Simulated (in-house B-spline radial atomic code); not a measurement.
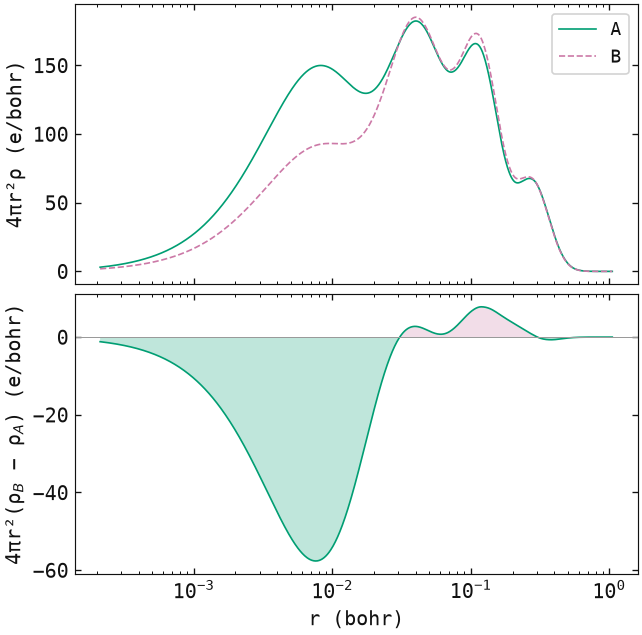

The Am⁵⁵⁺ ion was computed in two configurations: 1s1 2s2 2p6 3s2 3p6 3d10 4s2 4p6 4d5 (open shells shared over both j by 2j + 1); [Ne] 3s2 3p5 3d10 4s2 4p6 4d5 (3p1/2: 2, 3p3/2: 3, 4d3/2: 2, 4d5/2: 3). Computed with an in-house B-spline radial code: Dirac-Hartree-Fock, average of configuration, Fermi nucleus, basis-set limit.

The plot shows both radial densities and the radial density of run B less that of run A; on the logarithmic r axis, areas aren't charges.

Question: Assign A and B and describe the change of the density.

Answer: A is [Ne] 3s2 3p5 3d10 4s2 4p6 4d5 (3p1/2: 2, 3p3/2: 3, 4d3/2: 2, 4d5/2: 3); B is 1s1 2s2 2p6 3s2 3p6 3d10 4s2 4p6 4d5 (open shells shared over both j by 2j + 1). B holds 0.98 electrons more than A where the difference is positive (most at r = 0.12 bohr) and 0.98 electrons fewer where it is negative (most at r = 0.0076 bohr), with no net change. The energy of B less that of A is 121.2 keV.

Of two timed runs behind this, the shorter took 0.45 s of wall time and the longer 0.49 s, on one thread (processor not recorded).
